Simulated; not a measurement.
## Hf (model cell, started as body-centred cubic), mode at q = (0, 0, -0.5) of 87.6i cm⁻¹, pattern of space group no. 63: energy from the parent against largest atomic shift, fitted and tested on a withheld row

System: Hf (model cell, started as body-centred cubic), mode at q = (0, 0, -0.5) of 87.6i cm⁻¹, pattern of space group no. 63, 2 Hf in the cell. Cell as run: a = 3.022, b = 3.022, c = 4.934 Å, angles 90.0, 90.0, 109.5°, 2 atoms. From the study “Hf (model cell, started as body-centred cubic): a soft mode frozen in”.

Method: DFT PBEsol, scalar-relativistic, plane waves, PAW; PAW set soft_1. Settings shared by all rows: cutoff 420 eV, Methfessel-Paxton occupations, smearing width 0.2 eV. Each path keeps the symmetry of its pattern, so a lower phase may lie along a pattern not tried. Spin-orbit coupling is left out, which can matter for the heavy elements here. The starting cell was built on a prototype and not taken from a measurement, so the phase need not exist.

Computed values, one withheld:

```tsv
largest atomic shift (Å)	energy from the parent (meV/atom)
0	0.0
0.04	-3.8
0.08	-14.4
0.14	-38.1
0.22	?
0.32	-77.3
0.45	-13.4
0.6	160.8
```

What energy from the parent should the row at largest atomic shift = 0.22 Å hold? Fit a suitable law to the other rows.

**Law.** Measured from the parent, where it is zero, the energy is expanded in even powers of the amplitude, as for a mode whose two signs are alike. In symbols, E = c2 u² + c4 u⁴ + c6 u⁶, with energy from the parent in meV/atom.

**Fit.** Least squares on 6 rows gives c2 = -1859.83, c4 = 12081.6 and c6 = -15766.2.

```tsv
largest atomic shift (Å)	computed	fit	computed − fit
0.04	-3.8	-2.94	-0.86
0.08	-14.4	-11.41	-2.99
0.14	-38.1	-31.93	-6.17
0.32	-77.3	-80.69	3.39
0.45	-13.4	-12.11	-1.29
0.6	160.8	160.65	0.15
```

The quadratic term is negative, so the parent is unstable along this mode; the fit's minimum lies at u = 0.307 Å, 81.2 meV/atom down.

**Prediction.** At largest atomic shift = 0.22 Å the law predicts -63.50 meV/atom. The computed value is -68.0 meV/atom, 4.50 below the prediction (7.1 % of it). The row lies between fitted rows, so this is an interpolation. The miss is 1.4 times the rms residual of the fit, 3.19.

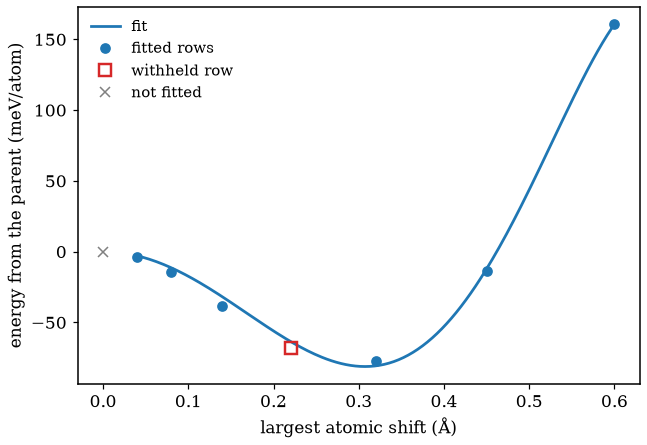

The rows, the fitted law and the withheld row.

Measured cost of this study's runs, whether or not they are used above (PBEsol, Hf, cutoff 420 eV), all on 8 threads of Arm Neoverse V1, shared host:

| run | atoms | k-mesh | q-mesh | runs | wall time |
| --- | --- | --- | --- | --- | --- |
| SCF | 1 | 8×8×8 | – | 1 | 0.48 s |
| cell relaxation | 1 | 16×16×16 | – | 2 | 2.7 to 3.5 s each |
| DFPT phonons | 1 | 16×16×16 | 4×4×4 | 1 | 1.8 min |
| SCF | 2 | 14×14×8 | – | 8 | 3 to 3.5 s each |

[Logs are printed without paths, hosts, clocks, repeated set-up lines and the standing remarks that a program may print on its own settings, such as how far it seeks lower states.]

[Hosts, paths, dates, database ids (printed as entryN), source tags and the programs' standing remarks are cut or masked in the printed files.]
